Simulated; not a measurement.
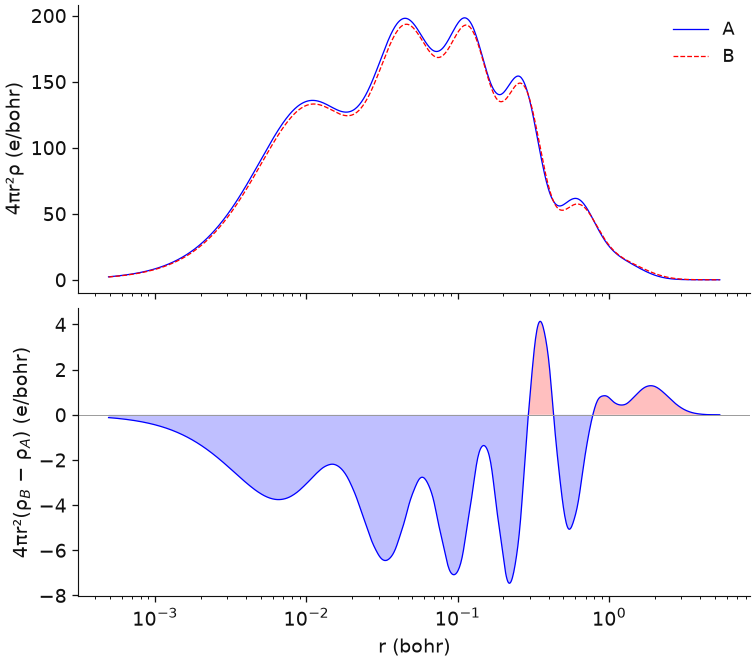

Two nuclei with the same 100 electrons, [Rn] 5f14, were computed: No²⁺; Rf⁴⁺. Theory: non-relativistic Kohn-Sham, PBE, spin-polarised, spherical densities, point nucleus (computed with the in-house radial solver).

The plot shows both radial densities and the radial density of run B less that of run A; on the logarithmic r axis, areas aren't charges.

> Which run is A and which is B? Where does the charge move?

A is Rf⁴⁺; B is No²⁺. B holds 2.3 electrons more than A where the difference is positive (most at r = 0.35 bohr) and 2.3 electrons fewer where it is negative (most at r = 0.22 bohr), with no net change. The larger nuclear charge draws every shell in.

Of two timed runs behind this, the shorter needed 0.47 s of wall time and the longer 0.49 s, on one thread (processor not recorded).
